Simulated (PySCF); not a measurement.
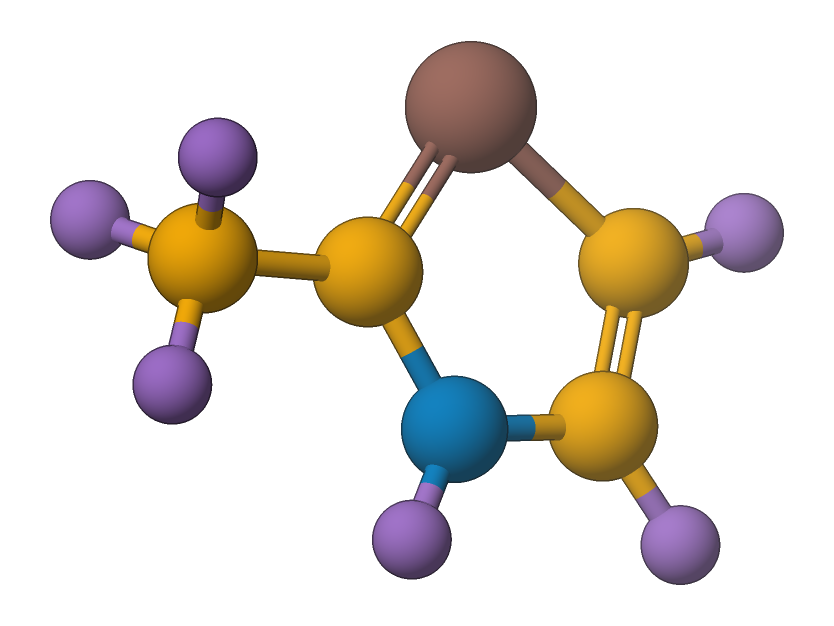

Ball-and-stick drawing of a structure. Colours: carbon orange, nitrogen blue, phosphorus brown, hydrogen purple.

Computed geometry: GFN2-xTB optimisation. No frequency run is at hand to confirm it as a minimum.

Describe the molecule.

Formula C₄H₆NP. As SMILES it reads `Cc1[nH]ccp1`. Independent rings (smallest set): 1 of 5 members, 1 of them aromatic. Coordination: 1 C tetrahedral; 3 C trigonal planar; 1 N trigonal planar; 1 P bent.

The parts below concern this one geometry. Atoms keep their numbers from picture to picture.

Electronic properties

No frequency run is at hand to confirm it as a minimum. Properties computed with ωB97X-D/def2-SVPD, gas phase (PySCF 2.14.0). Excitations: vertical, linear response.

**Estimate the dipole moment.**

3.57 D.

**Estimate the HOMO–LUMO gap.**

9.47 eV.

**Give the lowest vertical singlet excitation at this level.**

5.42 eV.

**What is the brightest of the 8 lowest singlets?**

6.64 eV.

Core levels

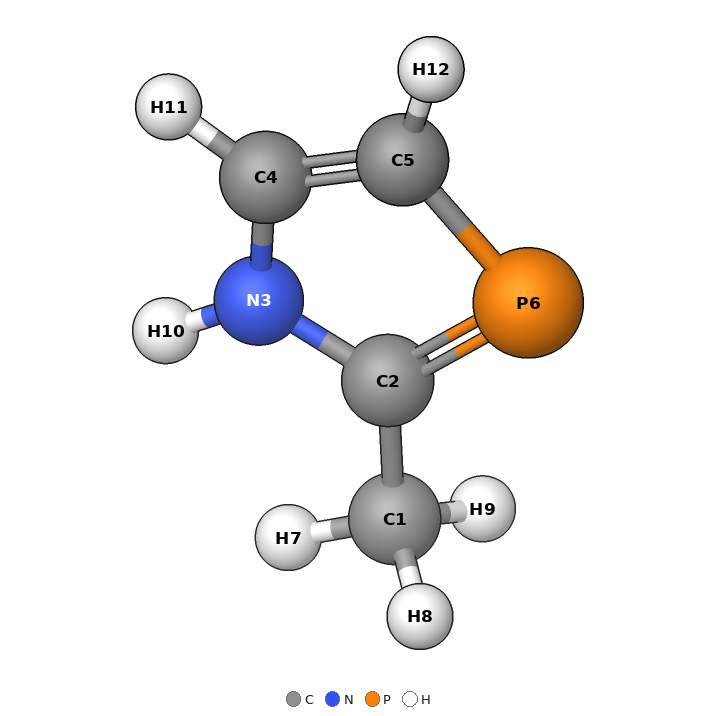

No frequency run is at hand to confirm it as a minimum. Properties computed with delta-SCF UKS SCAN, pcX-2 on the ionised atom, pcseg-1 elsewhere, spin-free X2C (PySCF 2.14.0).

Give the core-electron binding energies (to vacuum; p and d levels without spin–orbit splitting) of C1 1s, C2 1s, N3 1s, C4 1s, C5 1s, P6 1s, P6 2p.

```tsv
atom	level	binding energy (eV)
C1	1s	291.0
C2	1s	290.7
N3	1s	406.4
C4	1s	290.8
C5	1s	289.6
P6	1s	2148.7
P6	2p	135.5
```

Polarisability

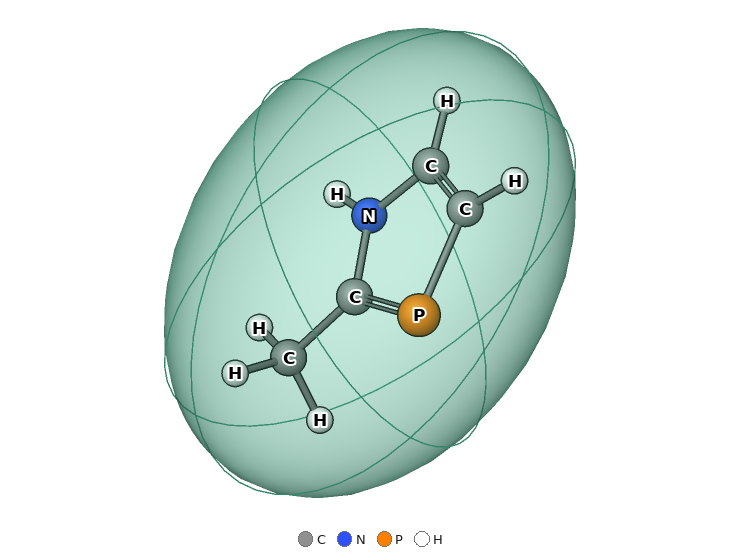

The ellipsoid shows the static dipole polarisability: its half-axes are proportional to the principal values. No frequency run is at hand to confirm it as a minimum. Level of theory: ωB97X-D/def2-SVPD (PySCF 2.14.0).

**Give the principal values, the mean and the anisotropy.**

Principal values 53.0, 86.4, 90.9 bohr³; mean 76.8 bohr³ (11.38 Å³); anisotropy 35.9 bohr³, so the longest axis is 1.71 times the shortest.

The geometry is semi-empirical. Around P such bond lengths and angles can be off by a tenth of an ångström or more and by several degrees, and values that hang on the shape move with them.

Run times: of two timed runs behind this (inputs of 12 atoms), the shorter took 63 s of wall time and the longer 4.4 min, on one thread (processor not recorded). Among them: TDDFT wB97X-D/def2-SVPD, 63 s.
